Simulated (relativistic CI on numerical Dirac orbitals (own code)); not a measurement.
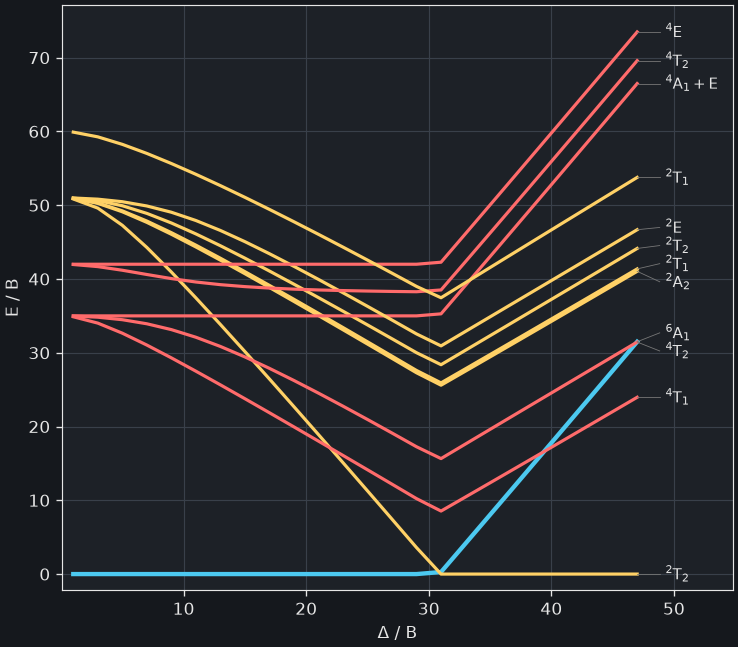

Energies of the terms of d⁵ in an octahedral field as Δ is swept, with B = 530 cm⁻¹, C = 2,650 cm⁻¹. Parametric ligand-field model of a d shell (Racah B and C, crystal field, no spin-orbit coupling), computed by exact diagonalisation. Parity subscripts are left off.

Describe the ground state along the sweep.

Answer. The ground state changes: ⁶A₁ from Δ/B = 1.00, then ²T₂ from Δ/B = 31.0. This is a change of spin, from S = 2.5 to S = 0.5, between Δ/B = 29.0 and Δ/B = 31.0.
